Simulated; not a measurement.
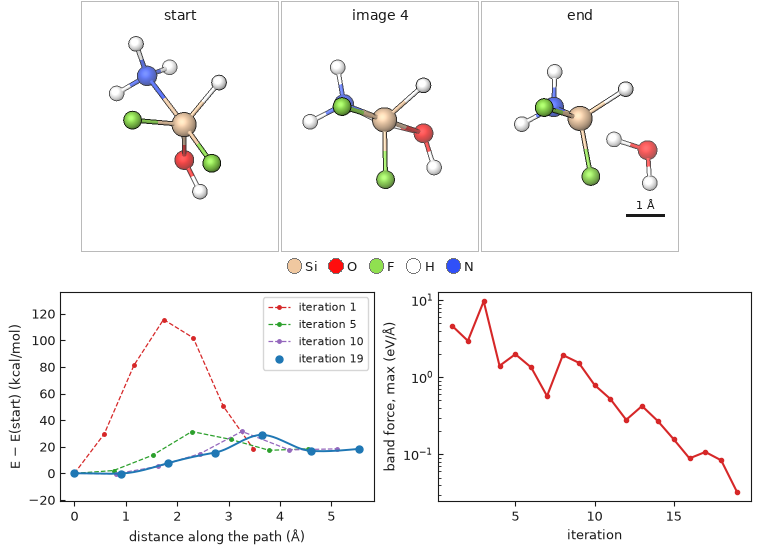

A search for the minimum-energy path of SiNH5OF2 by the nudged elastic band. Images are numbered from 0 (start) to 6 (end). The plot follows the band through its iterations. Style: ball-and-stick. Shown from a free direction.

All numbers below come from RKS PBE0-D4/def2-SVP.

Input file:
```yaml
crystal:
  periodic: [false, false, false]
  atoms:
    - {symbol: Si, position_ang: [0.673127, 0.378880, 0.312794]}
    - {symbol: O, position_ang: [0.640564, -1.262322, 0.509610]}
    - {symbol: F, position_ang: [-0.285300, 1.258093, 1.259255]}
    - {symbol: F, position_ang: [2.068719, 0.671375, 1.101363]}
    - {symbol: H, position_ang: [1.044895, 0.993582, -0.978294]}
    - {symbol: H, position_ang: [-0.994167, -0.663998, -1.476905]}
    - {symbol: N, position_ang: [-1.158007, -0.053711, -0.684264]}
    - {symbol: H, position_ang: [1.405972, -1.572400, 0.999195]}
    - {symbol: H, position_ang: [-1.772381, -0.537339, -0.037904]}
    - {symbol: H, position_ang: [-1.623423, 0.787741, -1.004849]}
basis:
  gaussian: {orbitals: def2-SVP}
hamiltonian: {xc: pbe0, dispersion: d4}
neb:
  images: 5
  climbing: true
  max_iterations: 40
  initial_path: idpp
  final_atoms:
    - {symbol: Si, position_ang: [0.196378, 1.121115, 0.345452]}
    - {symbol: O, position_ang: [0.937272, -2.058297, -0.704142]}
    - {symbol: F, position_ang: [-0.261462, 2.521492, 0.938344]}
    - {symbol: F, position_ang: [0.823557, 0.345561, 1.579555]}
    - {symbol: H, position_ang: [1.191649, 1.362122, -0.703943]}
    - {symbol: H, position_ang: [0.141924, -1.535775, -0.534153]}
    - {symbol: N, position_ang: [-1.086986, 0.175998, -0.247515]}
    - {symbol: H, position_ang: [1.324379, -2.201330, 0.162483]}
    - {symbol: H, position_ang: [-1.859405, -0.068516, 0.354739]}
    - {symbol: H, position_ang: [-1.407307, 0.337531, -1.190820]}
```

Run as
```bash
dft run in.yaml --threads 4 --pin off --events-out ev --progress --plain --max-ram 9574MiB
```

How did the profile develop, and is the result final?

Answer. The run is converged, with reservations. The band converged in 19 iterations. The largest component of the band force went from 4.7 to 0.033 eV/Å. The climbing image converged on the top of the path. The largest force component is 0.84 eV/Å at the start and 1.08 eV/Å at the end; unless such forces sit on atoms held in place, that end is no minimum, and the barrier measured from it can be far off. The first iteration put the highest image at 115.7 kcal/mol. Relative to the start the highest point is image 4 at +28.9 kcal/mol and the end lies at +18.4 kcal/mol, but the profile dips to +16.9 kcal/mol at image 5 on the way, so an end point isn't at the bottom of its valley along this path.

Timing: the run behind this (10 atoms in its input) took 4.6 min of wall time on 4 threads of AMD EPYC. The host was shared, and the program was a development build.
